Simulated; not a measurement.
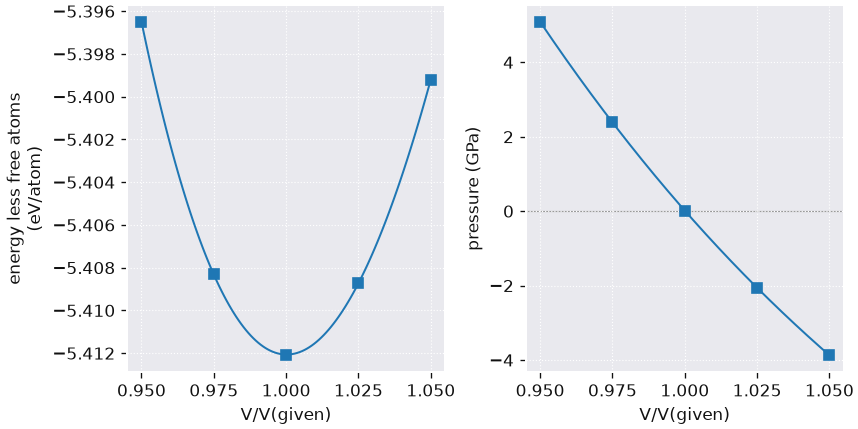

The picture above shows the energy less free atoms and pressure against V/V(given) for Si, space group Fd-3m (No. 227).

Starting cell:
```yaml
crystal:
  lattice:
    - [0.00000, 2.73465, 2.73465]
    - [2.73465, 0.00000, 2.73465]
    - [2.73465, 2.73465, 0.00000]
  atoms:
    - { symbol: Si, position: [0.00000, 0.00000, 0.00000] }
    - { symbol: Si, position: [0.25000, 0.25000, 0.25000] }
```

Calculation: periodic Kohn-Sham DFT of a crystal at fixed atoms, scaled to the stated factor times the given cell; pressure positive in compression, energy less spherical unpolarised free atoms. Level: PBE.

- method: all-electron LAPW
- relativity: scalar
- k mesh: 13×13×13
- occupations: Fermi–Dirac
- smearing width: 0.05 eV
- basis error target: 0.25 (meV/atom)
- nucleus: Gaussian

V(given) is 20.45 Å³/atom.

### How stiff is the solid, and where is its volume at rest?

A third-order Birch–Murnaghan fit gives V0 = 20.45 Å³/atom, B0 = 88.5 GPa and B′ = 4.3.

### Read off the course of the pressure.

It falls from 5.088 GPa at V/V(given) 0.950 to −3.873 GPa at 1.050, and changes sign near 1.000.

Timing: 5 timed runs behind this (inputs of 2 atoms) needed 12 to 18 s of wall time each (median 12 s), on one thread of Arm Neoverse V2. Launch command: `dft run input.yaml --threads 1 --pin off --max-ram 2048MiB --backend cpu --events-out ev --progress --plain --runs-dir out`. The hosts were shared, and the program was a development build.
